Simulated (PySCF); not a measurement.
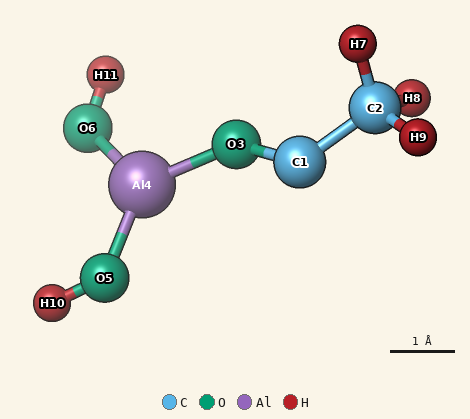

**Figure 1.** The input geometry (ball-and-stick view, seen at a tilt; atoms are numbered from 1 in the order of the input). Sticks mark near contacts.

# EPR calculation, with input and output: C$_{2}$H$_{5}$AlO$_{3}$

System: C$_{2}$H$_{5}$AlO$_{3}$, multiplicity 3.
Method: UKS BHandHLYP, IGLO-III on Al C O, pcH-1 on H, non-relativistic, mean-field spin-orbit, GIAO (PySCF 2.14.0).

**Input**
```
{"job": {"kind": "epr", "xc": "BHandHLYP"}, "charge": 0, "multiplicity": 3}
C      1.183082     0.355308     0.356098
C      2.300152    -0.460194     0.861546
O      0.001510    -0.118399     0.006799
Al    -1.518590     0.385385    -0.581135
O     -1.807762     2.012326    -0.924492
O     -2.713972    -0.787705    -0.808230
H      2.625976    -1.225042     0.127058
H      2.038017    -0.994670     1.797642
H      3.165977     0.182208     1.077659
H     -2.640703     2.346718    -1.259588
H     -2.601631    -1.724433    -0.642853
```

The first line tells a small driver script what to run in PySCF; the rest is the geometry in Å.

Command:
```bash
OMP_NUM_THREADS=1 python <driver script> task.json out
```

**What the program printed**
```
UKS, coarse grid
  cycle   1  E = -547.12811536  |g| = 7.82e-01
  cycle   2  E = -547.03551048  |g| = 9.63e-01
  cycle   3  E = -547.35168278  |g| = 4.83e-02
  cycle   4  E = -547.35339576  |g| = 1.93e-02
  cycle   5  E = -547.35367985  |g| = 1.05e-02
  cycle   6  E = -547.35375389  |g| = 4.36e-03
  cycle   7  E = -547.35376754  |g| = 1.85e-03
  cycle   8  E = -547.35377041  |g| = 4.46e-04
UKS, final grid
  cycle   1  E = -547.35379153  |g| = 3.33e-04
  cycle   2  E = -547.35379157  |g| = 3.18e-04
  cycle   3  E = -547.35379161  |g| = 8.32e-05
  cycle   4  E = -547.35379162  |g| = 5.30e-05
  cycle   5  E = -547.35379162  |g| = 7.46e-06
E = -547.35379162 Eh   <S^2> = 2.0078 (exact 2.0000)
g shifts (ppm)      1          2          3
  rmc          -180       -180       -180
  gc             33         30         -3
  oz_so         -41        469        531
  total        -189        319        348
hyperfine (MHz)  atom isotope    a_iso     a_fc   dipolar eigenvalues
    0   13C     333.77     333.92    -72.91     17.63     55.28
    1   13C      31.69      31.69     -6.49     -4.86     11.36
    2   17O     -17.11     -17.17    -15.24     -5.90     21.14
    3  27Al      -3.04      -3.03     -2.36      0.26      2.10
    4   17O       0.73       0.73     -0.27      0.05      0.22
    5   17O      -0.29      -0.29     -0.32     -0.05      0.38
    6    1H      68.41      68.41     -5.26     -3.29      8.55
    7    1H      68.34      68.34     -5.26     -3.29      8.55
    8    1H      13.10      13.10     -6.10     -6.03     12.13
    9    1H      -0.38      -0.38     -0.86     -0.83      1.68
   10    1H      -0.05      -0.05     -1.07     -0.88      1.96
zero-field splitting (cm-1)  D = 0.2189  E = 0.0315  (spin-spin 0.6243, spin-orbit -0.7498)
```

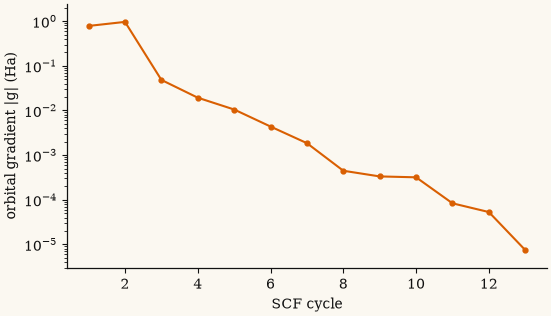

**Figure 2.** Convergence of the self-consistent field: orbital gradient |g| against the SCF cycle. All cycles printed in the log are drawn one after another.

**Results in brief**

```csv
quantity,value
outcome,converged
total energy,−547.353792 hartree
⟨S²⟩,2.008
isotropic g,2.0025
hardware,"1 CPU thread, shared host"
wall time,72 s
peak memory,1 GiB
```

Hardware: one thread of Arm Neoverse V1. The machine was shared with other jobs.
